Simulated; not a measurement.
FH2PSi

| atom | x (Å) | y (Å) | z (Å) |
| --- | --- | --- | --- |
| F | 1.8622 | -0.5622 | -0.8413 |
| P | -1.3852 | -1.0006 | -0.7328 |
| Si | 0.4792 | -0.4677 | 0.0327 |
| H | -1.8608 | -0.6228 | 0.5842 |
| H | 0.8746 | 0.0478 | 1.3801 |

Geometry: BLYP-D3(BJ)/def2-SVP.

Level of theory: isolated molecule in a Gaussian basis; Kohn-Sham density functional theory, functional PBE0.

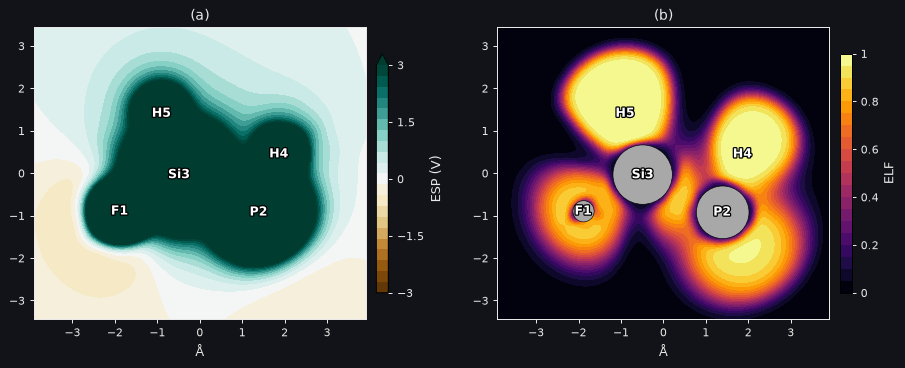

Figure 1. (a) molecular electrostatic potential; (b) ELF on the molecular plane. Grey discs cover the atomic cores in the ELF map.

Question: What does the map show?

Answer: Atoms in the plane: F, P, Si and H.
Si–F (1.64 Å): the ELF peaks at about 0.85 in the valence shell of F, 0.6 Å from its nucleus, and is about 0.50 at the midpoint.
Si–P (2.08 Å): the ELF peaks at about 0.85 between the atoms, as expected for localised, covalent bonding.
P–H (1.45 Å): the ELF climbs to about 1 towards the hydrogen, as it does in any bond to H.
Si–H (1.50 Å): the ELF climbs to about 1 towards the hydrogen.
The ELF also peaks beside P2 and F1, away from the bonds: lone-pair regions.
In this plane, outside the dense part of the molecule, the potential is most negative (−0.7 V) near F1.

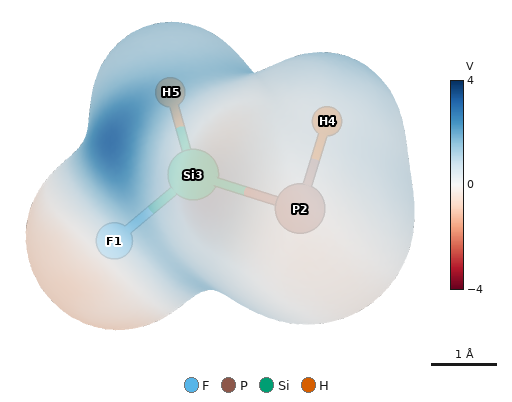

Figure 2. The electrostatic potential painted on the density surface at 0.004 e/bohr³, seen at a tilt; the colour scale runs from red (negative) to blue (positive).

Question: Where is the surface potential most negative and most positive?

Answer: The most negative region (about −0.7 V) lies over F1, the most positive (about +3.0 V) over Si3.

Question: What dipole moment does the calculation give?

Answer: Its dipole moment is 1.75 D.

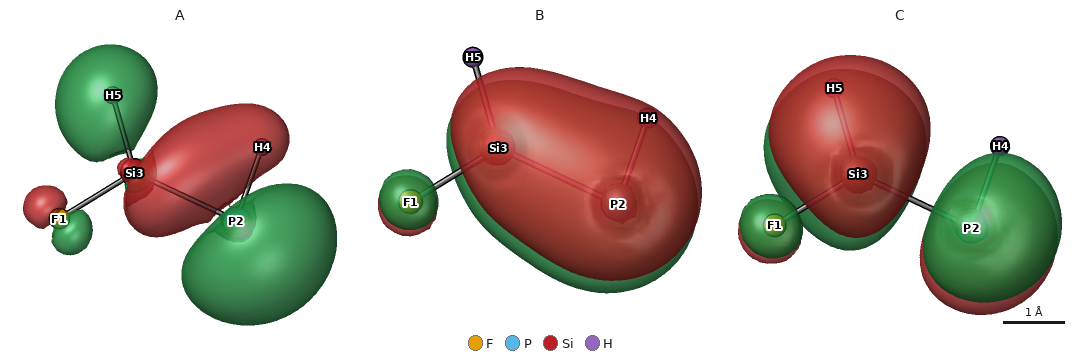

Figure 3. Three frontier orbitals at ±0.08 Å⁻³ᐟ² (green and red are the two phases), in no order.

Question: Which picture is the HOMO−1, the HOMO and the LUMO?

Answer: A is the HOMO−1 (−8.59 eV). By Hirshfeld shares it lies mainly on P2 (about 65 %), Si3 (about 20 %) and H5 (about 10 %); it is symmetric in the molecular plane (an in-plane orbital: σ, lone-pair or in-plane π type). B is the HOMO (−6.96 eV). Its weight (Hirshfeld) is mainly on P2 (about 60 %) and Si3 (about 30 %); it changes sign across the molecular plane (π type); π-bonding across P2–Si3. C is the LUMO (−2.00 eV). By Hirshfeld shares it lies mainly on Si3 (about 55 %) and P2 (about 35 %); it changes sign across the molecular plane (π type); π-antibonding (a node) across P2–Si3.

Question: What is the HOMO–LUMO gap?

Answer: 4.96 eV between the orbital energies.

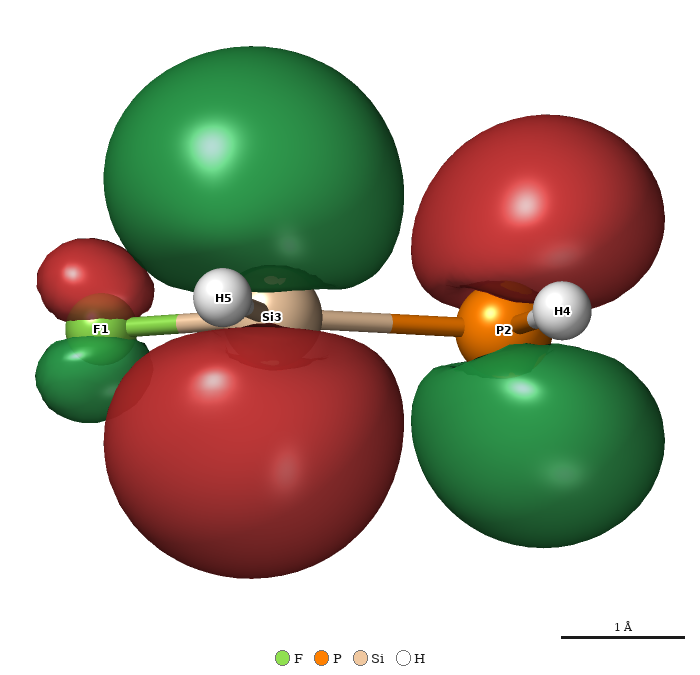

Figure 4. The LUMO at ±0.1 Å⁻³ᐟ² (green and red are the two phases), seen from one side.

Question: What is the character of this orbital?

Answer: Its weight (Hirshfeld) is mainly on Si3 (about 55 %) and P2 (about 35 %); it changes sign across the molecular plane (π type); π-antibonding (a node) across P2–Si3. Its energy is −2.00 eV.

Time and hardware: the run behind this (5 atoms in its input) took 9.6 s on one thread of AMD EPYC (Zen 3). The command was `dft run input.yaml --threads 1 --pin off --max-ram 2610MiB --events-out events.jsonl --progress --plain --runs-dir runs`. The host was shared, so the time is rough. The program was a development build.
